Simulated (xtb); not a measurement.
**Polarizability calculation, with input and output: CH$_{4}$AlFO**

- system: CH$_{4}$AlFO
- method: PTB (xtb 6.7.1 later snapshot)

The geometry comes from this level: PBE0-D4/def2-TZVP.

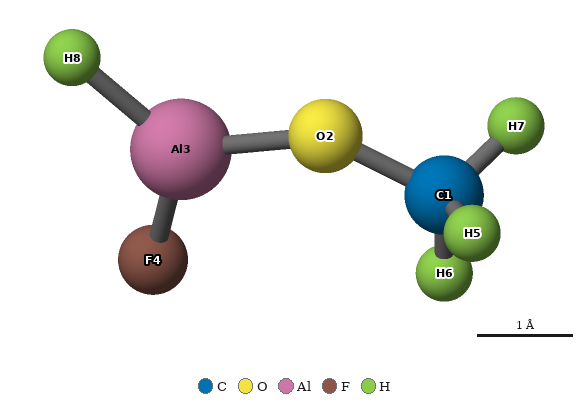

Figure 1. The input geometry (ball-and-stick view, seen at a tilt; atoms are numbered from 1 in the order of the input). Sticks mark near contacts.

Input (struc.xyz)
```
8

C      0.29920     1.25010    -0.03740
O      0.13520     0.00560     0.57940
Al    -0.31470    -1.54700     0.15860
F     -0.71490    -1.89240    -1.40330
H      1.33110     1.59360     0.08460
H      0.07240     1.21830    -1.10880
H     -0.35960     1.98800     0.43070
H     -0.35650    -2.67330     1.24050
```

Command:
```bash
xtb struc.xyz --alpha --chrg 0 --ptb | tee struc.out
```

Log
```
* xtb version 6.7.1
   ID    Z sym.   atoms
    1    6 C      1
    2    8 O      2
    3   13 Al     3
    4    9 F      4
    5    1 H      5-8

           -------------------------------------------------
          |                Calculation Setup                |
           -------------------------------------------------

          program call               : xtb struc.xyz --alpha --chrg 0 --ptb
          coordinate file            : struc.xyz
          omp threads                :                     1

           -------------------------------------------------
          |                      P T B                      |
           -------------------------------------------------

                              @@@ @

          ...................................................
          :                      SETUP                      :
          :.................................................:
          :  # atomic orbitals                  72          :
          :  # shells                           32          :
          :  # electrons                        24          :
          :  # open shells                       0          :
          :  max. iterations                     2          :
          :  Hamiltonian                       PTB          :
          :  PC potential                    false          :
          :  electronic temp.          300.0000000     K    :
          :  -> integral cutoff          0.2500000E+02      :
          :  verbosity level                     2          :
          ...................................................

          --- Calculation progress: ---
              1st iteration...
              2nd iteration...
          --- Two-step SCF done. ---

           -------------------------------------------------
          |                Property Printout                |
           -------------------------------------------------

    * Orbital Energies and Occupations

         #    Occupation            Energy/Eh            Energy/eV
      -------------------------------------------------------------
         1        2.0000           -1.3400987             -36.4659
         2        2.0000           -1.1311656             -30.7806
         3        2.0000           -0.8118430             -22.0914
         4        2.0000           -0.6930458             -18.8587
         5        2.0000           -0.5787017             -15.7473
         6        2.0000           -0.5636108             -15.3366
         7        2.0000           -0.5532854             -15.0557
         8        2.0000           -0.5398562             -14.6902
         9        2.0000           -0.5382479             -14.6465
        10        2.0000           -0.4486197             -12.2076
        11        2.0000           -0.4208615             -11.4522
        12        2.0000           -0.4024499             -10.9512 (HOMO)
        13                          0.1378442               3.7509 (LUMO)
        14                          0.1468808               3.9968
        15                          0.2070936               5.6353
        16                          0.2430451               6.6136
        17                          0.3108688               8.4592
        18                          0.3115961               8.4790
        19                          0.3371830               9.1752
        20                          0.4112894              11.1918
        21                          0.4314462              11.7402
        22                          0.4569137              12.4333
        23                          0.5094694              13.8634
       ...                                ...                  ...
        72                        122.0393547            3320.8599
      -------------------------------------------------------------
                  HL-Gap            0.5402941 Eh           14.7021 eV
             Fermi-level            0.0000000 Eh            0.0000 eV

    * Atomic partial charges (q)     Shell populations (p)
    ------------------------------------------------------------------------------------
      #  sym   q                     1          2          3          4          5
    ------------------------------------------------------------------------------------
      1  C    -0.10743               0.53884    0.26771    2.14870    0.79253    0.35965
      2  O    -0.23851               1.05298    0.36663    3.48419    1.27987    0.05483
      3  Al    0.60640               0.50992    0.15779    0.91214    0.20198    0.61176
      4  F    -0.32123               1.30156    0.48318    3.96338    1.56654    0.00658
      5  H     0.05318               0.68288    0.13110    0.13284
      6  H     0.04513               0.68482    0.13669    0.13336
      7  H     0.05296               0.68304    0.13116    0.13284
      8  H    -0.09050               0.74275    0.30782    0.03993
    ------------------------------------------------------------------------------------
      total:   0.00000

Wiberg/Mayer (AO) data.
largest (>0.10) Wiberg bond orders for each atom

 ---------------------------------------------------------------------------
     #   Z sym  total        # sym  WBO       # sym  WBO       # sym  WBO
 ---------------------------------------------------------------------------
     1   6      3.981 --     6      0.994     5      0.993     7      0.993
                             2      0.965
     2   8      2.231 --     3      1.182     1      0.965
     3  13      3.097 --     2      1.182     4      0.996     8      0.898
     4   9      1.089 --     3      0.996
     5   1      1.000 --     1      0.993
     6   1      0.999 --     1      0.994
     7   1      1.000 --     1      0.993
     8   1      1.013 --     3      0.898
 ---------------------------------------------------------------------------

Topologies differ in total number of bonds
Writing topology from bond orders to xtbtopo.mol

 --------------------------------------
    Molecular dipole moment (a.u.)
    X        Y        Z
 --------------------------------------
    0.1093   0.3065   0.1873
 --------------------------------------
    Total dipole moment (a.u. / Debye):
    0.3754   0.9543

 --------------------------------------
    Molecular quadrupole tensor: (a.u.)
         X         Y         Z
    X    3.7504
    Y   -2.7382    0.5723
    Z   -4.6206   -6.4617   -4.3226

 --------------------------------------
    Numerical polarizability tensor: (a.u.)
         X         Y         Z
    X   27.3558    2.4799    0.7082
    Y    2.4799   37.7198   -0.5669
    Z    0.7082   -0.5669   30.7410
 --------------------------------------
    Total isotropic dipole polarizability (a.u. / Å³):
   31.9388   4.7328

------------------------------------------------------------------------
------------------------------------------------------------------------
 total:
 *  cpu-time:     0 d,  0 h,  0 min,  0.024 sec
 * ratio c/w:     1.000 speedup
 SCF:
 *  cpu-time:     0 d,  0 h,  0 min,  0.022 sec
 * ratio c/w:     1.000 speedup
```

Standard error
```
normal termination of xtb
```

Summary

| quantity | value |
| --- | --- |
| outcome | converged |
| electrons treated | 24 |
| HOMO | −10.95 eV |
| LUMO | 3.75 eV |
| dipole moment | 0.95 D |
| hardware | 1 thread of Arm Neoverse V1, 24 GiB of memory available, shared host |
| peak memory | 0.076 GiB |
